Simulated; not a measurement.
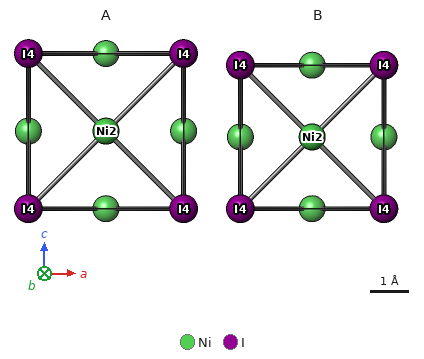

Two geometries of solid Ni3I (built on the Cu3Au (L1_2)_221 type) (coarse preliminary run), drawn at one scale. One is the start of a relaxation, the other its converged end. A ball-and-stick model of the cell of the calculation, seen along the b axis.

Level of theory: DFT PBE, scalar-relativistic, plane waves, PAW. (plane-wave cutoff 420 eV; k-point mesh 4 × 4 × 4; occupations gaussian; smearing width 0.1 eV; collinear spin; cell and atoms relaxed; force threshold 0.04 eV/Å; at most 70 steps)

**Which geometry has the lower energy?**

Structure B is the relaxed one. Case: Cu3Au (L1_2) type (Pm-3m, No. 221). The atoms keep their places relative to the cell (all moves are under 0.005 Å). The volume changes by −20.9 %, with a = b = c 4.122 → 3.813 Å (−7.5 %). Among the contacts that change: I–Ni 2.915 → 2.696 Å. The space group stays Pm-3m (No. 221). The energy falls by 215 meV per atom in 4 accepted moves (5 points after the start). All forces vanish by symmetry, so only the cell relaxes. Pressure: −14.86 GPa at the start and 0.07 GPa at the end. The SCF was repeated once at an unchanged geometry on a basis and grid sized afresh for the cell, which shifted the energy by 1.7 meV per atom at most. Cost: 37 s on 1 thread of Arm Neoverse V1 (shared host), peak memory 0.36 GiB.

Limits of the set-up: the k-point mesh may be coarse for a cell with partly filled bands.
